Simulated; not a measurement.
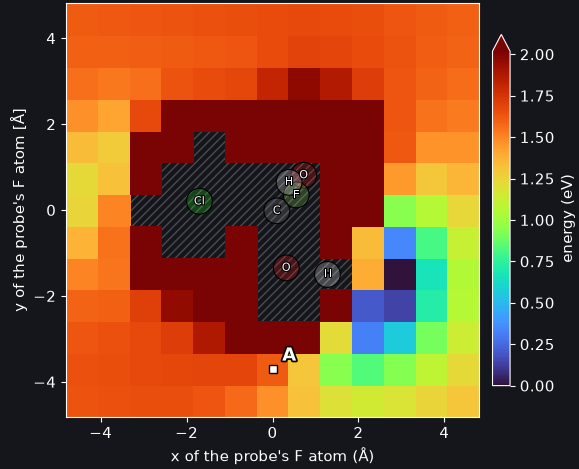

CH₂ClFO₂ (SMILES OC(O)(F)Cl) with the probe F-. 
- The probe is moved over the molecule's main plane.
- First axis: x of the probe's F atom. Second axis: y of the probe's F atom.
- Nothing is relaxed (molecule and probe rigid).
- Grid: 13 × 13 points. At 21 points there is no value (left out of the scan, as a rule where atoms come close).
- Points are written as (first, second).
- All energies are given in eV relative to the lowest grid point.
- Energies and slopes of some neighbouring points disagree (a jump in structure or state, or too coarse a mesh).
- Computed with an electronic-structure code, RKS B3LYP-D4/def2-SVPD.

In the figure: one coloured cell a grid point, labelled circles for the molecule's atoms, projected on the plane, one colour for all values above the top of the scale, hatched blanks where no value was computed, the point A.

**Is A at rest? If not, where is it pushed?**

A, at (0.00 Å, −3.70 Å), is not a stationary point. The computed force is 0.75 eV/Å in the plane, pointing down in the picture (components 0.24 and −0.70 eV/Å).

The run behind this (8 atoms in its input) took 44 min (wall time) on one thread of Arm Neoverse N1. Launch command: `dft run input.yaml --threads 1 --pin off --max-ram 2560MiB --backend cpu --events-out ev --progress --plain --runs-dir out`. The host was shared, and the program was a development build.
